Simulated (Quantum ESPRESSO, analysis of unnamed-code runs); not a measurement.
# V_Cl-V_Cl (F2 centre) in LiCl (Fm-3m): configuration coordinates (+1/0) (Quantum ESPRESSO)

How strongly does a change of charge (+1/0) at V_Cl-V_Cl (F2 centre) couple to the lattice of LiCl (Fm-3m)? Model: a cell of 64 host atoms with 2 Cl taken out.

Calculated with Quantum ESPRESSO 7.5; Quantum ESPRESSO plane-wave DFT, PBE, GBRV 1.5 PBE potentials; two charge states of a defect supercell and the line between their minima.

### Step 1. Starting point

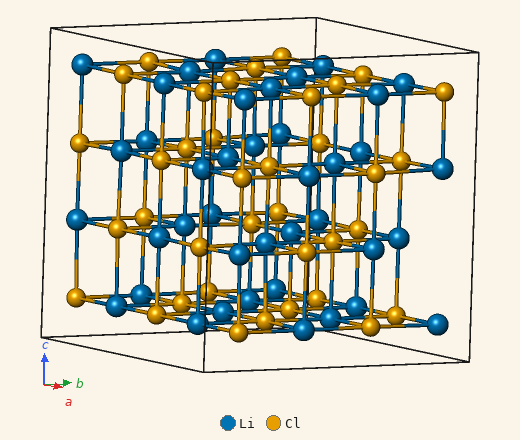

The cell as given, slightly off an axis (lithium blue, chlorine orange). Some periodic images of atoms are drawn too.

The cell holds 62 atoms: 32 Li and 30 Cl. Cell: a = 10.297 Å, b = 10.297 Å, c = 10.297 Å, α = 90.0°, β = 90.0°, γ = 90.0°. It derives from LiCl. Nearest the centre at fractional (0.250, 0.375, 0.375): Li18 at 1.81 Å, Li11 at 1.82 Å, Li24 at 3.14 Å, Li55 at 3.15 Å, Li2 at 3.16 Å, Li32 at 3.16 Å, Cl20 at 3.17 Å, Cl44 at 3.17 Å. The cell carries charge +1.

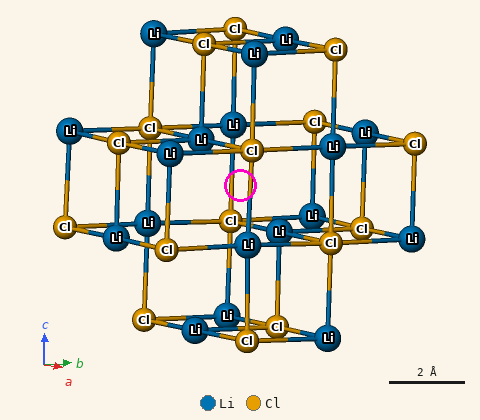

The atoms within 5 Å of the centre. A ring marks the centre wherever it is empty.

The host's cell was relaxed beforehand at this level; the supercell's shortest repeat is 10.3 Å, and it is sampled at the zone centre.

### Step 2. Relaxation at charge +1

Each charge is relaxed from slightly displaced atoms, without symmetry and at a held total moment; a net charge is offset by a uniform background.

pw.in reads:

```
&CONTROL
  calculation = 'relax'
  prefix = 'pwscf'
  outdir = './tmp'
  pseudo_dir = './pseudo'
  tprnfor = .true.
  disk_io = 'low'
  nstep = 90
  forc_conv_thr = 0.00047
  etot_conv_thr = 0.0001
/
&SYSTEM
  ibrav = 0
  nat = 62
  ntyp = 2
  ecutwfc = 45
  ecutrho = 360
  nbnd = 161
  occupations = 'smearing'
  smearing = 'fd'
  degauss = 0.00073499
  nspin = 2
  starting_magnetization(1) = 0.1667
  starting_magnetization(2) = 0.0714
  tot_magnetization = 1
  tot_charge = 1
  nosym = .true.
/
&ELECTRONS
  conv_thr = 6d-08
  electron_maxstep = 100
  mixing_beta = 0.3
/
&IONS
  ion_dynamics = 'bfgs'
/
ATOMIC_SPECIES
Li     6.9400 li_pbe_v1.4.uspp.F.UPF
Cl    35.4500 cl_pbe_v1.4.uspp.F.UPF
CELL_PARAMETERS bohr
  19.4592724674    0.0000000000    0.0000000000
   0.0000000000   19.4592724674    0.0000000000
   0.0000000000    0.0000000000   19.4592724674
ATOMIC_POSITIONS bohr
Li     0.0081391644    0.0162776860   -0.0026027517
Li    -0.0196683890    4.8508512138    4.8997448187
Li     4.8358624085    0.0263123562    4.8663263352
Li     4.8440619803    4.8685448312   -0.0009672001
Cl    -0.0020125982   -0.0550303145    4.8673288507
Cl    -0.0389268435    4.8299871700   -0.0133126351
Cl     4.8510230656   -0.0131120829    0.0098370832
Li     0.0276970874    0.0279892441    9.7645703207
Li    -0.0094107246    4.8706235150   14.5622081489
Li     4.8949651529    0.0130550824   14.5587270774
Li     4.8704885688    4.8637976621    9.7154464208
Cl     0.0139655009    0.0331864435   14.5813591998
Cl    -0.0397766899    4.8452508319    9.7465248781
Cl     4.8696091897   -0.0142339073    9.7208558689
Cl     4.9109103970    4.8500220743   14.5934968988
Li     0.0100712713    9.7203905151    0.0129175590
Li    -0.0190872515   14.6186887525    4.9299414227
Li     4.8641252103    9.6870833906    4.8470837175
Li     4.8450067334   14.6181685072    0.0001263406
Cl    -0.0124032995    9.7754024901    4.8492330207
Cl     0.0469166497   14.6635444479   -0.0471641073
Cl     4.8710207339    9.7139644794    0.0116589907
Cl     4.8695359194   14.5770157145    4.8663741855
Li     0.0368761193    9.7266516068    9.7550854314
Li     0.0424664592   14.6077284726   14.6156876267
Li     4.8847042565    9.6950951752   14.6306819365
Li     4.8457778090   14.6206126626    9.7224654176
Cl    -0.0297821463    9.7067607604   14.6478578538
Cl    -0.0085118795   14.5851697542    9.7523294146
Cl     4.8447844661   14.5931378441   14.5811550168
Li     9.7715698762   -0.0012310403   -0.0098040804
Li     9.7443855086    4.8212009836    4.8970384409
Li    14.5625053930   -0.0400971588    4.8839313779
Li    14.5259178262    4.8584170850   -0.0302313943
Cl     9.7498628090    0.0044330598    4.8101769131
Cl     9.7684637090    4.9448971999    0.0039220393
Cl    14.5927405946    0.0443011542   -0.0215350802
Cl    14.5982693097    4.8525942668    4.8713148963
Li     9.7512354487    0.0418595189    9.7177018555
Li     9.7434898878    4.8761477174   14.6351593137
Li    14.6038846171   -0.0237102278   14.6436839404
Li    14.6261295065    4.8412599207    9.6776037335
Cl     9.7164490184   -0.0154328001   14.5571388372
Cl     9.7921600469    4.8795649700    9.7199424197
Cl    14.6001449863   -0.0421965906    9.7025953547
Cl    14.5829536131    4.8700452136   14.6552495445
Li     9.7471108447    9.7376238505   -0.0211837330
Li     9.7580884570   14.5475243047    4.8819737539
Li    14.5461670299    9.7917816752    4.8916782396
Li    14.5875308276   14.6212532229   -0.0039255412
Cl     9.7585753552    9.7491947809    4.8286704580
Cl     9.7044016110   14.5561590574    0.0053456119
Cl    14.5816579148    9.7191937973    0.0151865639
Cl    14.6784916194   14.6024451052    4.8611653192
Li     9.7182092944    9.7075974965    9.7487778017
Li     9.7662633761   14.5870778195   14.5863985318
Li    14.6006683424    9.7186966497   14.6192967936
Li    14.6384740365   14.6090280185    9.7948045221
Cl     9.6678039067    9.7335703856   14.6801403182
Cl     9.7375625960   14.5756888140    9.7339589700
Cl    14.6233233827    9.7229743172    9.6722081051
Cl    14.6126358876   14.5789111809   14.6321900514
K_POINTS gamma
```

The run is started by

```bash
OMP_NUM_THREADS=1 mpirun -n 4 pw.x -in pw.in > pw.out
```

Log:

```text
[shortened: banners, details of potentials and solvers, and blank lines are left out]
     gamma-point specific algorithms are used
     one sub-group per band group will be used
     scalapack distributed-memory algorithm (size of sub-group:  2*  2 procs)
     bravais-lattice index     =            0
     lattice parameter (alat)  =      19.4593  a.u.
     unit-cell volume          =    7368.5120 (a.u.)^3
     number of atoms/cell      =           62
     number of atomic types    =            2
     number of electrons       =       305.00 (up: 153.00, down: 152.00)
     number of Kohn-Sham states=          161
     kinetic-energy cutoff     =      45.0000  Ry
     charge density cutoff     =     360.0000  Ry
     scf convergence threshold =      6.0E-08
     mixing beta               =       0.3000
     number of iterations used =            8  plain     mixing
     energy convergence thresh.=      1.0E-04
     force convergence thresh. =      4.7E-04
     Exchange-correlation=  SLA  PW   PBX  PBC
                           (   1   4   3   4   0   0   0)
     nstep                     =           90
     crystal axes: (cart. coord. in units of alat)
               a(1) = (   1.000000   0.000000   0.000000 )
               a(2) = (   0.000000   1.000000   0.000000 )
               a(3) = (   0.000000   0.000000   1.000000 )
     PseudoPot. # 1 for Li read from file:
     li_pbe_v1.4.uspp.F.UPF
     Pseudo is Ultrasoft, Zval =  3.0
     PseudoPot. # 2 for Cl read from file:
     cl_pbe_v1.4.uspp.F.UPF
     Pseudo is Ultrasoft + core correction, Zval =  7.0
[...]
atomic species   valence    mass     pseudopotential
     Li                3.00     6.94000     Li( 1.00)
     Cl                7.00    35.45000     Cl( 1.00)
     Starting magnetic structure
     atomic species   magnetization
     Li              0.167
     Cl              0.071
     No symmetry found
     site n.     atom                  positions (alat units)
         1        Li     tau(   1) = (   0.0004183   0.0008365  -0.0001338  )
         2        Li     tau(   2) = (  -0.0010107   0.2492822   0.2517949  )
         3        Li     tau(   3) = (   0.2485120   0.0013522   0.2500775  )
         4        Li     tau(   4) = (   0.2489334   0.2501915  -0.0000497  )
[...]
number of k points=     1  Fermi-Dirac smearing, width (Ry)=  0.0007
                       cart. coord. in units 2pi/alat
        k(    1) = (   0.0000000   0.0000000   0.0000000), wk =   1.0000000
     Dense  grid:   424897 G-vectors     FFT dimensions: ( 120, 120, 120)
     Smooth grid:   150354 G-vectors     FFT dimensions: (  90,  90,  90)
     Generating pointlists ...
     new r_m :   0.1009 (alat units)  1.9628 (a.u.) for type    1
     new r_m :   0.1009 (alat units)  1.9628 (a.u.) for type    2
     starting charge     291.5760, renormalised to     305.0000
     Self-consistent Calculation
     iteration #  1     ecut=    45.00 Ry     beta= 0.30
     total energy              =   -1469.92847369 Ry
     estimated scf accuracy    <       1.14993097 Ry
     total magnetization       =     1.00 Bohr mag/cell
     absolute magnetization    =     2.32 Bohr mag/cell
     iteration #  2     ecut=    45.00 Ry     beta= 0.30
     total energy              =   -1470.08115125 Ry
     estimated scf accuracy    <       0.54095802 Ry
     total magnetization       =     1.00 Bohr mag/cell
[...]
c_bands:  1 eigenvalues not converged
[...]
[... 149 further cycles ...]
[...]
iteration #  6     ecut=    45.00 Ry     beta= 0.30
     total energy              =   -1470.18740552 Ry
     estimated scf accuracy    <          8.1E-10 Ry
     total magnetization       =     1.00 Bohr mag/cell
     absolute magnetization    =     1.02 Bohr mag/cell
     iteration #  7     ecut=    45.00 Ry     beta= 0.30
     Magnetic moment per site  (integrated on atomic sphere of radius R)
     atom   1 (R=0.097)  charge=  2.2056  magn=  0.0001
     atom   2 (R=0.097)  charge=  2.2180  magn=  0.0052
     atom   3 (R=0.097)  charge=  2.2244  magn=  0.0033
     atom   4 (R=0.097)  charge=  2.2244  magn=  0.0033
[...]
End of self-consistent calculation
 ------ SPIN UP ------------
          k = 0.0000 0.0000 0.0000 ( 18765 PWs)   bands (ev):
   -42.3277 -42.3240 -42.3163 -42.3127 -42.3118 -42.3113 -42.2785 -42.2769
   -42.2752 -42.2741 -42.2740 -42.2707 -42.2608 -42.2592 -42.2572 -42.2558
   -42.2438 -42.2411 -42.2396 -42.2391 -42.2386 -42.2368 -42.2356 -42.2346
   -42.2343 -42.2338 -42.2067 -42.2016 -42.2013 -42.1999 -42.1947 -42.1943
[...]
8.6499
 ------ SPIN DOWN ----------
          k = 0.0000 0.0000 0.0000 ( 18765 PWs)   bands (ev):
   -42.3264 -42.3226 -42.3121 -42.3082 -42.3073 -42.3070 -42.2776 -42.2761
   -42.2743 -42.2732 -42.2716 -42.2682 -42.2545 -42.2524 -42.2509 -42.2490
   -42.2430 -42.2403 -42.2388 -42.2383 -42.2378 -42.2360 -42.2348 -42.2341
   -42.2338 -42.2335 -42.2065 -42.2014 -42.2011 -42.1997 -42.1594 -42.1589
[...]
8.8080
     the spin up/dw Fermi energies are     5.6995    2.4911 ev
!    total energy              =   -1470.18740552 Ry
     estimated scf accuracy    <          8.8E-11 Ry
     smearing contrib. (-TS)   =      -0.00000000 Ry
     internal energy E=F+TS    =   -1470.18740552 Ry
     The total energy is F=E-TS. E is the sum of the following terms:
     one-electron contribution =    -410.38636616 Ry
     hartree contribution      =     269.21342658 Ry
     xc contribution           =    -394.18211904 Ry
     ewald contribution        =    -934.83234691 Ry
     total magnetization       =     1.00 Bohr mag/cell
     absolute magnetization    =     1.02 Bohr mag/cell
     convergence has been achieved in   7 iterations
     Forces acting on atoms (cartesian axes, Ry/au):
     atom    1 type  1   force =    -0.00030079   -0.00010654   -0.00001553
     atom    2 type  1   force =    -0.00001005    0.00000526    0.00011610
     atom    3 type  1   force =     0.00003785   -0.00017521    0.00033282
     atom    4 type  1   force =     0.00012931    0.00021141   -0.00022493
[...]
Total force =     0.002500     Total SCF correction =     0.000026
     Energy error            =      1.4E-05 Ry
     Gradient error          =      5.1E-04 Ry/Bohr
     number of scf cycles    =  21
     number of bfgs steps    =  20
     energy             old  =   -1470.1873914248 Ry
     energy             new  =   -1470.1874055174 Ry
     CASE: energy            _new < energy            _old
     new trust radius        =       0.0035469831 bohr
     new conv_thr            =       0.0000000006 Ry
ATOMIC_POSITIONS (bohr)
Li              -0.0002891807        0.0176527185        0.0161074446
Li              -0.2628864268        4.9113910720        4.9125941910
Li               4.8680605685       -0.3889746302        4.8335567052
Li               4.8618238070        4.8358997710       -0.3855519543
[...]
Generating pointlists ...
     Self-consistent Calculation
     iteration #  1     ecut=    45.00 Ry     beta= 0.30
     total energy              =   -1470.18742605 Ry
     estimated scf accuracy    <       0.00000427 Ry
     total magnetization       =     1.00 Bohr mag/cell
     absolute magnetization    =     1.02 Bohr mag/cell
     iteration #  2     ecut=    45.00 Ry     beta= 0.30
     total energy              =   -1470.18742636 Ry
     estimated scf accuracy    <       0.00000077 Ry
     total magnetization       =     1.00 Bohr mag/cell
[...]
iteration #  6     ecut=    45.00 Ry     beta= 0.30
     total energy              =   -1470.18742674 Ry
     estimated scf accuracy    <          1.6E-09 Ry
     total magnetization       =     1.00 Bohr mag/cell
     absolute magnetization    =     1.02 Bohr mag/cell
     iteration #  7     ecut=    45.00 Ry     beta= 0.30
     Magnetic moment per site  (integrated on atomic sphere of radius R)
     atom   1 (R=0.097)  charge=  2.2058  magn=  0.0001
     atom   2 (R=0.097)  charge=  2.2181  magn=  0.0052
     atom   3 (R=0.097)  charge=  2.2247  magn=  0.0032
     atom   4 (R=0.097)  charge=  2.2248  magn=  0.0032
[...]
End of self-consistent calculation
 ------ SPIN UP ------------
          k = 0.0000 0.0000 0.0000 ( 18765 PWs)   bands (ev):
   -42.3299 -42.3265 -42.3120 -42.3095 -42.3083 -42.3082 -42.2790 -42.2774
   -42.2758 -42.2756 -42.2753 -42.2722 -42.2586 -42.2573 -42.2558 -42.2543
   -42.2445 -42.2415 -42.2408 -42.2404 -42.2400 -42.2377 -42.2369 -42.2366
   -42.2361 -42.2360 -42.2059 -42.2012 -42.2007 -42.2000 -42.1941 -42.1932
[...]
8.6535
 ------ SPIN DOWN ----------
          k = 0.0000 0.0000 0.0000 ( 18765 PWs)   bands (ev):
   -42.3286 -42.3251 -42.3078 -42.3051 -42.3040 -42.3038 -42.2781 -42.2766
   -42.2749 -42.2745 -42.2730 -42.2697 -42.2523 -42.2505 -42.2495 -42.2475
   -42.2437 -42.2408 -42.2400 -42.2396 -42.2392 -42.2369 -42.2364 -42.2361
   -42.2357 -42.2353 -42.2057 -42.2010 -42.2005 -42.1998 -42.1587 -42.1577
[...]
8.8100
     the spin up/dw Fermi energies are     5.7012    2.4925 ev
!    total energy              =   -1470.18742674 Ry
     estimated scf accuracy    <          1.7E-10 Ry
     smearing contrib. (-TS)   =      -0.00000000 Ry
     internal energy E=F+TS    =   -1470.18742674 Ry
     The total energy is F=E-TS. E is the sum of the following terms:
     one-electron contribution =    -410.35183973 Ry
     hartree contribution      =     269.19423726 Ry
     xc contribution           =    -394.18250965 Ry
     ewald contribution        =    -934.84731460 Ry
     total magnetization       =     1.00 Bohr mag/cell
     absolute magnetization    =     1.02 Bohr mag/cell
     convergence has been achieved in   7 iterations
     Forces acting on atoms (cartesian axes, Ry/au):
     atom    1 type  1   force =    -0.00019376   -0.00007285   -0.00000241
     atom    2 type  1   force =     0.00005234   -0.00002425    0.00007861
     atom    3 type  1   force =     0.00003288   -0.00006752    0.00029187
     atom    4 type  1   force =     0.00010941    0.00018031   -0.00011819
[...]
Total force =     0.002037     Total SCF correction =     0.000031
     Energy error            =      2.1E-05 Ry
     Gradient error          =      4.0E-04 Ry/Bohr
     bfgs converged in  22 scf cycles and  21 bfgs steps
     (criteria: energy <  1.0E-04 Ry, force <  4.7E-04 Ry/Bohr)
     End of BFGS Geometry Optimization
     Final energy             =   -1470.1874267376 Ry
Begin final coordinates
ATOMIC_POSITIONS (bohr)
Li              -0.0002891807        0.0176527185        0.0161074446
Li              -0.2628864268        4.9113910720        4.9125941910
Li               4.8680605685       -0.3889746302        4.8335567052
Li               4.8618238070        4.8358997710       -0.3855519543
[...]
End final coordinates
   JOB DONE.
```

The job ended after 21 min (4 MPI ranks of Intel Xeon 6975P-C (Granite Rapids), shared host; peak memory 2.6 GiB).

The steps of the relaxation:

```tsv
step	energy less that of the first step (eV)
0	0.0000
1	-0.0903
2	-0.1798
3	-0.2937
4	-0.4240
5	-0.5407
6	-0.5781
7	-0.5816
8	-0.5863
9	-0.5937
10	-0.6036
11	-0.6138
12	-0.6175
13	-0.6180
14	-0.6186
15	-0.6195
16	-0.6205
17	-0.6216
18	-0.6223
19	-0.6224
20	-0.6226
21	-0.6229
```

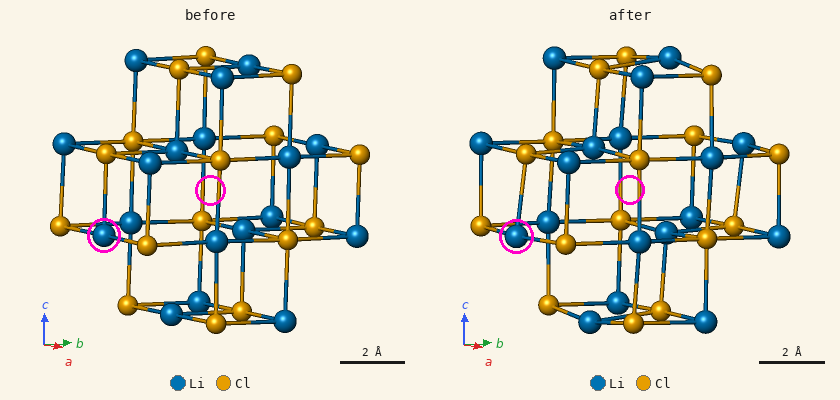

Before and after: the atoms that start within 5 Å of the centre. Li3, which moves most, is ringed if it is among them. A ring with no atom in it marks the empty centre.

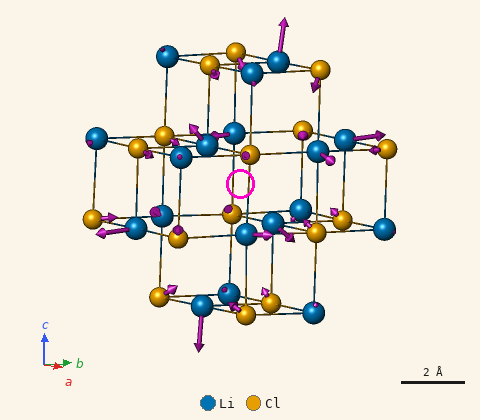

Displacements in the relaxation near the centre, exaggerated; the longest in the cell stands for 0.22 Å. A ring marks the centre wherever it is empty.

The atoms that moved most (Å):

```tsv
atom	dx	dy	dz	length
Li3	0.017	-0.220	-0.017	0.221
Li4	0.009	-0.017	-0.204	0.204
Li27	0.016	0.196	0.020	0.198
Li26	-0.009	0.032	0.193	0.196
Li24	-0.162	-0.024	-0.035	0.168
Li55	0.156	-0.014	-0.032	0.160
Li32	0.132	0.046	0.009	0.140
Li2	-0.129	0.032	0.007	0.133
```

Levels next to the filling edge at the end (bands from 1, the run's own zero):

```tsv
spin	band	energy (eV)	filled by count
up	149	1.021	yes
up	150	1.154	yes
up	151	1.156	yes
up	152	1.169	yes
up	153	5.392	yes
up	154	6.324	no
up	155	7.674	no
up	156	8.017	no
up	157	8.031	no
up	158	8.044	no
down	148	1.020	yes
down	149	1.026	yes
down	150	1.157	yes
down	151	1.159	yes
down	152	1.171	yes
down	153	6.160	no
down	154	6.842	no
down	155	7.757	no
down	156	8.024	no
down	157	8.036	no
```

First to last step the energy falls by 0.623 eV; the largest move, 0.22 Å, is that of Li3.

(Continued in part 2 of 2.)

[Logs are printed without paths, hosts, clocks, repeated set-up lines and the standing remarks that a program may print on its own settings, such as how far it seeks lower states.]

[Hosts, paths, dates, database ids (printed as entryN), source tags and the programs' standing remarks are cut or masked in the printed files.]
